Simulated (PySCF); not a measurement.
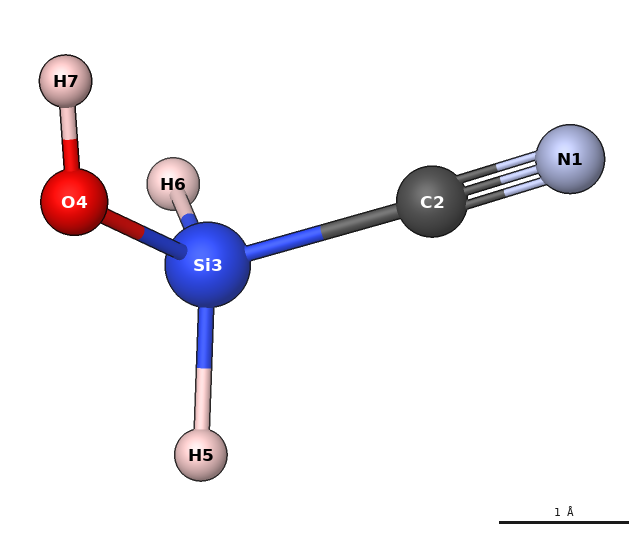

The view is orthographic, and the bar gives the scale. The computed structure is the end point of a PBE0-D3(BJ)/def2-SVP optimisation. No frequency run is at hand to confirm it as a minimum.

Reconstruct the coordinates (Å) as seen: x to the right, y up, z towards the viewer, origin at the mean of the atomic positions.

```xyz
7
CH3NOSi
N    2.52   0.48   0.39
C    1.45   0.15   0.10
Si  -0.30  -0.34  -0.34
O   -1.34   0.15   0.85
H   -0.35  -1.82  -0.39
H   -0.57   0.29  -1.66
H   -1.41   1.09   1.04
```

The PBE0-D3(BJ)/def2-SVP geometry optimisation behind this (7 atoms in its input) took 13 s of wall time on one thread of Arm Neoverse V1, with a peak memory of 0.32 GiB. The host was shared with other jobs.
